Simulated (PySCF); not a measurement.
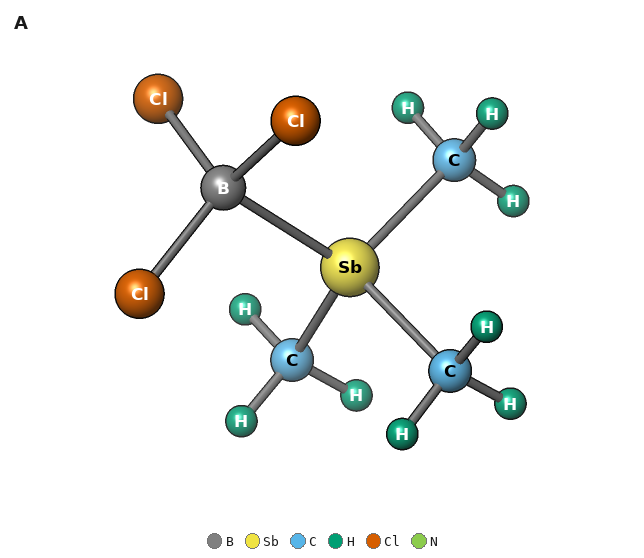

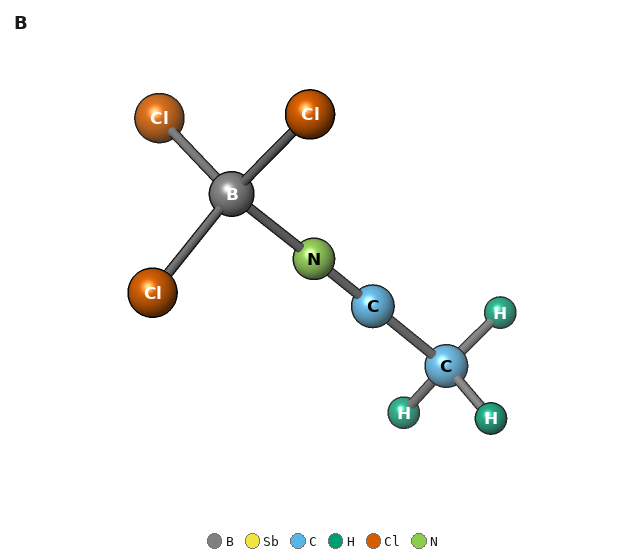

Two related species, optimised with PBE0-D3(BJ)/def2-SVP; properties computed with PySCF 2.14.0. Both: charge 0, singlet.

What are A and B?

Answer. A is B(SbMe3)Cl3, B is B(NCMe)Cl3.

Compare them. With ωB97X-D/def2-SVPD, core potentials on Sb: dipole moment (D), HOMO–LUMO gap (eV), HOMO energy (Kohn–Sham orbital) (eV), lowest vertical singlet excitation (eV), mean static polarisability (bohr³). With PBE0-D3(BJ)/def2-SVP: mean B–Cl length (Å).

```csv
quantity,A,B
dipole moment (D),7.29,9.75
HOMO–LUMO gap (eV),10.37,9.83
HOMO energy (Kohn–Sham orbital) (eV),−9.00,−9.65
lowest vertical singlet excitation (eV),6.57,5.94
mean static polarisability (bohr³),134.5,87.8
mean B–Cl length (Å),1.831,1.825
```

Each is one conformer, and no frequency run is at hand to confirm it as a minimum.

Time and hardware: 4 timed runs behind this (inputs of 10 to 17 atoms) took 27 s to 3.6 min of wall time each, on one thread of Arm Neoverse V1 or Arm Neoverse V2. The hosts were shared with other jobs, which can slow a run.
